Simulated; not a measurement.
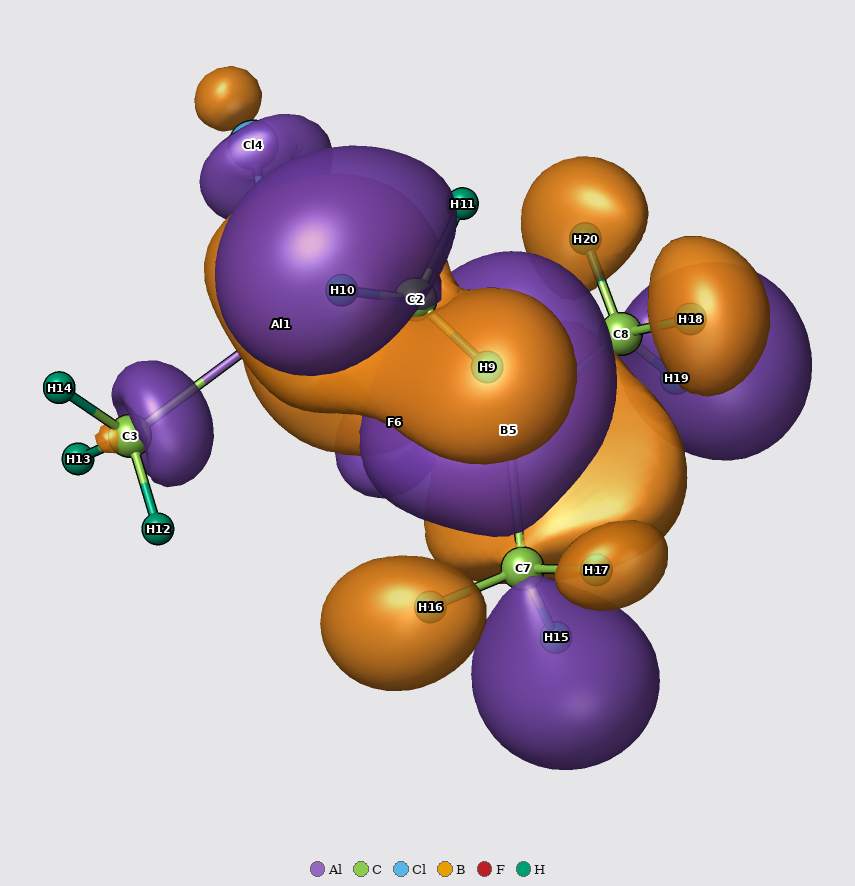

The picture shows: C₄H₁₂AlBClF. The LUMO at ±0.05 Å⁻³ᐟ² (orange and purple are the two phases), seen across its widest extent.

A transition-state structure; geometry: PBE0-D4/def2-TZVP.

The calculation used an electronic-structure code, RKS PBE0-D4/def2-TZVPP.

```xyz
20

Al   -1.4574   -0.1833   -0.5104
C    -0.4032   -1.2487    0.8190
C    -1.5001   -0.7479   -2.3659
Cl   -3.2402    0.5412    0.3848
B     0.7299    0.7716    0.4379
F    -0.2846    1.3091   -0.4540
C     2.0229    0.3452   -0.3236
C     0.6302    1.3167    1.8917
H     0.6712   -1.3937    0.9427
H    -0.7350   -2.2217    0.4181
H    -0.8460   -1.1383    1.8103
H    -0.5061   -1.0115   -2.7400
H    -1.9015    0.0372   -3.0129
H    -2.1403   -1.6261   -2.4946
H     2.5484    1.2586   -0.6300
H     1.8233   -0.2269   -1.2322
H     2.7109   -0.2223    0.3057
H     1.1747    0.6942    2.6040
H     1.1009    2.3081    1.9116
H    -0.3978    1.4384    2.2379
```

**Where does this orbital lie, and at what energy?**

Its weight (Hirshfeld) is mainly on B5 (about 40 %), C2 (about 10 %), C8 (about 10 %) and C7 (about 10 %). Its energy is −0.21 eV.

The PBE0-D4/def2-TZVPP run behind this (20 atoms in its input) took 2.3 s of wall time on one NVIDIA H100 GPU, with 4 threads of AMD EPYC 7R13. Command: `dft run in.yaml --threads 4 --pin off --events-out ev --progress --plain --max-ram 41984MiB --backend cuda --devices 0, --max-vram 37GiB`. The host and GPU were shared, so the time is rough. The program was a development build.
